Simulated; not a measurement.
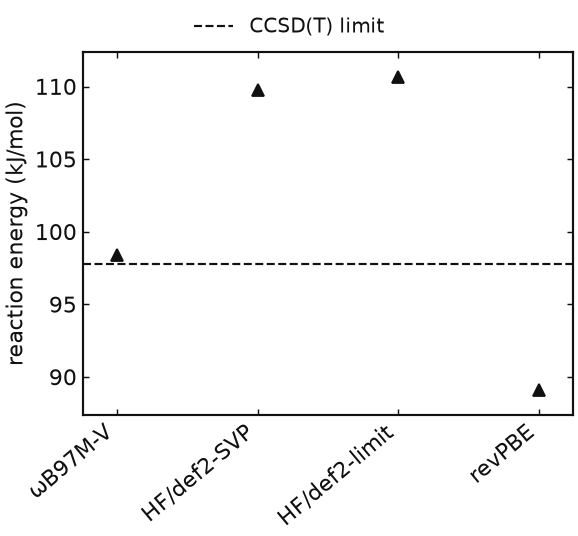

Electronic reaction energy of BNH₃Br (NBBr) + SiH₃Cl ([SiH3]Cl) → BSiNH₅Cl (NB[SiH2]Cl) + HBr (Br) (SMILES in brackets) at several levels (functionals in def2-TZVPP unless a basis is named), isolated molecules at PBE0-D4 triple-zeta geometries, minima by their frequencies, no zero-point or thermal terms. The line is frozen-core CCSD(T) at the basis limit (MP2 extrapolated from triple and quadruple zeta, plus CCSD(T) less MP2 in a smaller set). No dispersion term is added to revPBE. The distance of HF/def2-SVP to the limit includes basis error.

What do zero-point energy and temperature add?

Answer. Zero-point change −4.3 kJ/mol; at 298.15 K and 1 bar the CCSD(T) limit plus thermal terms gives an enthalpy of reaction of 96.5 and a free energy of 96.7 kJ/mol (harmonic PBE0-D4 modes, ideal gas).

Which level comes closest to the line (CCSD(T) limit), and which misses most?

Answer. Closest ωB97M-V (98.4 kJ/mol), against 97.8 kJ/mol; farthest HF/def2-limit (110.7 kJ/mol).

Known limits of this run: no scalar relativity up to krypton; outer-core shells are correlated without core-valence functions, which makes the correlated values less sure; one conformer of each flexible molecule.
